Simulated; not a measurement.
# H-GaAs-H chair bilayer: how its atoms lie

H-GaAs-H chair bilayer; a = 4.047 Å in the plane. The picture shows the structure after relaxing cell and atoms with PBE with D3(BJ) dispersion.

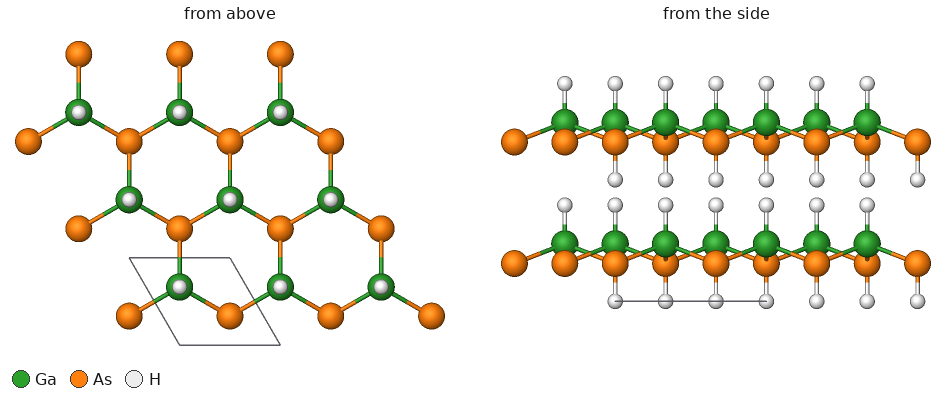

Two layers lie on one another. The gap between them, from the highest nuclei of one to the lowest of the next, measures 1.02 Å, and no bonds cross it. The closest atoms on its two sides are 2.55 Å apart. Each Ga has three As and one H neighbours, 1.56–2.47 Å away, at the corners of a distorted tetrahedron.

Run time: 2 min on 4 threads of Arm Neoverse V2, shared host (cell relaxation, PBE-D3(BJ), GaAsH2, 8 atoms, k-mesh 12×12×1, cutoff 420 eV).
